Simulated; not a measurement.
# Filling a hard-walled sphere of radius 1.8 bohr*, with a point charge of +2 at the centre, 19 to 26 electrons, part 2 of 2

a radial solver, non-relativistic spin-polarised Kohn-Sham, LDA (Slater exchange, Perdew-Wang correlation), spherically averaged shells.

**8. N = 25**

Trying: add 1f up. Settings of this run:

```ini
kind = hard wall
xc = PW
radius = 1.8  # bohr
z = 2  # e
electrons = 25
background = 0  # e
configuration = 1s2 1p6 1d10 2s2 1f(up 5, down 0)
```

The program writes no log. Results of the run, from its result record (rounded, main fields):

```text
status: converged
energy_total [hartree]: 293.978906
energy_kinetic [hartree]: 128.3618
energy_external [hartree]: -49.60848
energy_hartree [hartree]: 237.9375
energy_xc [hartree]: -22.71185
energy_background [hartree]: 0.0
orbitals [level, occupation, hartree, mean radius in bohr]:
  - ["1s up", 1, 18.2055, 1.00444]
  - ["1p up", 3, 19.4581, 1.17566]
  - ["1d up", 5, 21.0888, 1.24544]
  - ["2s up", 1, 21.7772, 0.784251]
  - ["1f up", 5, 23.1834, 1.29417]
  - ["1s down", 1, 18.304, 0.992965]
  - ["1p down", 3, 19.5853, 1.17244]
  - ["1d down", 5, 21.2262, 1.24404]
  - ["2s down", 1, 21.8366, 0.791943]
r2_mean [bohr^2]: 1.494291
mag [bohr magneton]: 5
err: 7.4e-10
```

Trying: add 1f down. Changed: configuration = 1s2 1p6 1d10 2s2 1f(up 4, down 1).

Result:

```text
status: converged
energy_total [hartree]: 294.0927
energy_kinetic [hartree]: 128.3628
energy_external [hartree]: -49.60678
energy_hartree [hartree]: 237.934
energy_xc [hartree]: -22.59731
energy_background [hartree]: 0.0
orbitals [level, occupation, hartree, mean radius in bohr]:
  - ["1s up", 1, 18.2232, 1.00242]
  - ["1p up", 3, 19.4808, 1.17511]
  - ["1d up", 5, 21.1132, 1.24521]
  - ["2s up", 1, 21.7873, 0.78559]
  - ["1f up", 4, 23.2087, 1.29407]
  - ["1s down", 1, 18.282, 0.995586]
  - ["1p down", 3, 19.5567, 1.1732]
  - ["1d down", 5, 21.1951, 1.24438]
  - ["2s down", 1, 21.8226, 0.790167]
  - ["1f down", 1, 23.2938, 1.29371]
r2_mean [bohr^2]: 1.494334
mag [bohr magneton]: 3
err: 4.5e-10
```

Trying: add 2p up. Changed: configuration = 1s2 1p6 1d10 2s2 1f(up 4, down 0) 2p(up 1, down 0).

Result:

```text
status: converged
energy_total [hartree]: 296.54435
energy_kinetic [hartree]: 130.0473
energy_external [hartree]: -50.40193
energy_hartree [hartree]: 239.5445
energy_xc [hartree]: -22.64554
energy_background [hartree]: 0.0
orbitals [level, occupation, hartree, mean radius in bohr]:
  - ["1s up", 1, 18.3071, 1.022]
  - ["1p up", 3, 19.5174, 1.18026]
  - ["1d up", 5, 21.134, 1.24786]
  - ["2s up", 1, 21.9636, 0.777075]
  - ["1f up", 4, 23.2196, 1.29568]
  - ["2p up", 1, 25.8313, 0.925646]
  - ["1s down", 1, 18.4278, 1.01981]
  - ["1p down", 3, 19.6431, 1.17962]
  - ["1d down", 5, 21.2616, 1.24741]
  - ["2s down", 1, 22.0723, 0.776798]
r2_mean [bohr^2]: 1.474272
mag [bohr magneton]: 5
err: 2.7e-10
```

Trying: move 1f up to 1f down: the same state as a run above.

| candidate | configuration | above the lowest (hartree*) |
| --- | --- | --- |
| add 1f up | 1s2 1p6 1d10 2s2 1f(up 5, down 0) | lowest |
| add 1f down | 1s2 1p6 1d10 2s2 1f(up 4, down 1) | 0.114 |
| add 2p up | 1s2 1p6 1d10 2s2 1f(up 4, down 0) 2p(up 1, down 0) | 2.57 |
| move 1f up to 1f down | 1s2 1p6 1d10 2s2 1f(up 4, down 1) | 0.114 |

Kept: 1s2 1p6 1d10 2s2 1f(up 5, down 0).

**9. 26 electrons**

Trying: add 1f up. Settings of this run:

```ini
kind = hard wall
xc = PW
radius = 1.8  # bohr
z = 2  # e
electrons = 26
background = 0  # e
configuration = 1s2 1p6 1d10 2s2 1f(up 6, down 0)
```

The program writes no log. Results of the run, from its result record (rounded, main fields):

```text
status: converged
energy_total [hartree]: 317.500647
energy_kinetic [hartree]: 136.3838
energy_external [hartree]: -51.09121
energy_hartree [hartree]: 256.1494
energy_xc [hartree]: -23.94136
energy_background [hartree]: 0.0
orbitals [level, occupation, hartree, mean radius in bohr]:
  - ["1s up", 1, 18.9186, 1.01125]
  - ["1p up", 3, 20.1539, 1.17911]
  - ["1d up", 5, 21.7743, 1.24785]
  - ["2s up", 1, 22.4924, 0.780718]
  - ["1f up", 6, 23.8601, 1.29599]
  - ["1s down", 1, 19.0348, 0.997939]
  - ["1p down", 3, 20.3031, 1.17541]
  - ["1d down", 5, 21.935, 1.24625]
  - ["2s down", 1, 22.5609, 0.789619]
r2_mean [bohr^2]: 1.508338
mag [bohr magneton]: 6
err: 8.7e-10
```

Trying: add 1f down. Changed: configuration = 1s2 1p6 1d10 2s2 1f(up 5, down 1).

Result:

```text
status: converged
energy_total [hartree]: 317.639136
energy_kinetic [hartree]: 136.385
energy_external [hartree]: -51.08926
energy_hartree [hartree]: 256.1454
energy_xc [hartree]: -23.80199
energy_background [hartree]: 0.0
orbitals [level, occupation, hartree, mean radius in bohr]:
  - ["1s up", 1, 18.9356, 1.00934]
  - ["1p up", 3, 20.1756, 1.1786]
  - ["1d up", 5, 21.7976, 1.24764]
  - ["2s up", 1, 22.5017, 0.781972]
  - ["1f up", 5, 23.8842, 1.29591]
  - ["1s down", 1, 19.0126, 1.00055]
  - ["1p down", 3, 20.2744, 1.17616]
  - ["1d down", 5, 21.904, 1.24659]
  - ["2s down", 1, 22.5471, 0.78785]
  - ["1f down", 1, 23.9946, 1.29545]
r2_mean [bohr^2]: 1.508385
mag [bohr magneton]: 4
err: 5.8e-10
```

Trying: add 2p up. Changed: configuration = 1s2 1p6 1d10 2s2 1f(up 5, down 0) 2p(up 1, down 0).

Result:

```text
status: converged
energy_total [hartree]: 320.101997
energy_kinetic [hartree]: 138.0715
energy_external [hartree]: -51.88545
energy_hartree [hartree]: 257.7769
energy_xc [hartree]: -23.86088
energy_background [hartree]: 0.0
orbitals [level, occupation, hartree, mean radius in bohr]:
  - ["1s up", 1, 19.0187, 1.02873]
  - ["1p up", 3, 20.2124, 1.1837]
  - ["1d up", 5, 21.8187, 1.25027]
  - ["2s up", 1, 22.68, 0.773635]
  - ["1f up", 5, 23.8957, 1.2975]
  - ["2p up", 1, 26.544, 0.924898]
  - ["1s down", 1, 19.1574, 1.02474]
  - ["1p down", 3, 20.3605, 1.18255]
  - ["1d down", 5, 21.9703, 1.24961]
  - ["2s down", 1, 22.7982, 0.774526]
r2_mean [bohr^2]: 1.488961
mag [bohr magneton]: 6
err: 2.2e-10
```

Trying: move 1f up to 1f down: the same state as a run above.

| candidate | configuration | above the lowest (hartree*) |
| --- | --- | --- |
| add 1f up | 1s2 1p6 1d10 2s2 1f(up 6, down 0) | lowest |
| add 1f down | 1s2 1p6 1d10 2s2 1f(up 5, down 1) | 0.138 |
| add 2p up | 1s2 1p6 1d10 2s2 1f(up 5, down 0) 2p(up 1, down 0) | 2.60 |
| move 1f up to 1f down | 1s2 1p6 1d10 2s2 1f(up 5, down 1) | 0.138 |

Lowest: 1s2 1p6 1d10 2s2 1f(up 6, down 0).

**10. The series side by side**

| N | configuration | unpaired | chemical potential (hartree*) | addition energy (hartree*) | rms radius (bohr*) |
| --- | --- | --- | --- | --- | --- |
| 19 | 1s2 1p6 1d10 2s(up 1, down 0) | 1 | 16.66 | 1.08 | 1.19 |
| 20 | 1s2 1p6 1d10 2s2 | 0 | 17.73 | 2.41 | 1.19 |
| 21 | 1s2 1p6 1d10 2s2 1f(up 1, down 0) | 1 | 20.14 | 0.674 | 1.19 |
| 22 | 1s2 1p6 1d10 2s2 1f(up 2, down 0) | 2 | 20.82 | 0.675 | 1.20 |
| 23 | 1s2 1p6 1d10 2s2 1f(up 3, down 0) | 3 | 21.49 | 0.676 | 1.21 |
| 24 | 1s2 1p6 1d10 2s2 1f(up 4, down 0) | 4 | 22.17 | 0.676 | 1.22 |
| 25 | 1s2 1p6 1d10 2s2 1f(up 5, down 0) | 5 | 22.85 | 0.677 | 1.22 |
| 26 | 1s2 1p6 1d10 2s2 1f(up 6, down 0) | 6 | 23.52 | - | 1.23 |

Chemical potential E(N) - E(N-1); addition energy E(N+1) + E(N-1) - 2E(N).

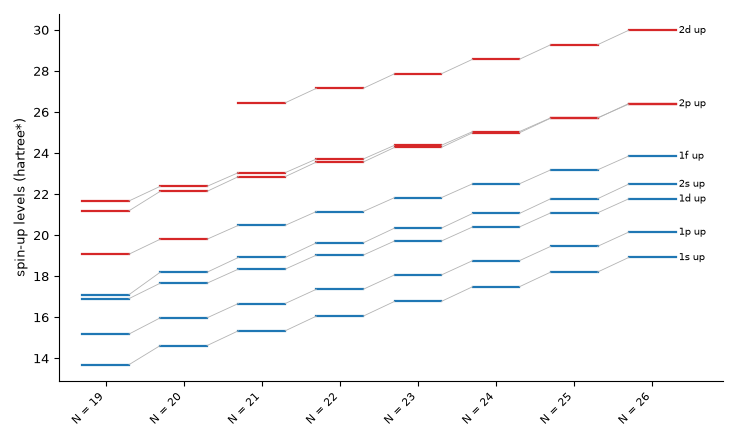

Spin-up levels of the kept configurations; wholly or partly filled blue, empty red.

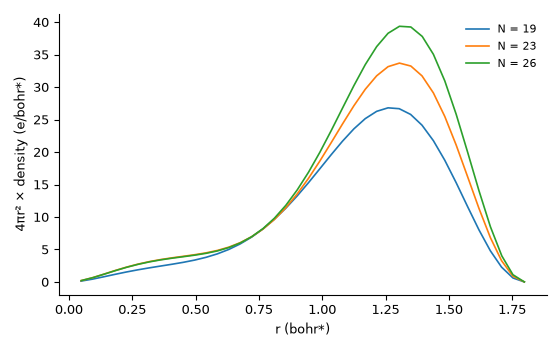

Radial distributions of the electrons.

**11. What came out**

The summary covers parts 1 to 2.

| quantity | value |
| --- | --- |
| closed shells at N | 20 |
| largest addition energy | 2.41 hartree* at N = 20 (of N = 19 to 25) |
| most unpaired electrons | 6 at N = 26 |
| polarisability at N = 20 | 1.774 bohr*³ |
| configuration at N = 26 | 1s2 1p6 1d10 2s2 1f(up 6, down 0) |

**Reading.** Shells close at N = 20, and the second difference peaks there. Among the lowest states kept at each count, up to 6 electrons are unpaired (N = 26), since exchange favours parallel spins. Spherical averaging forbids deformation, and the greedy search can miss a lower configuration.
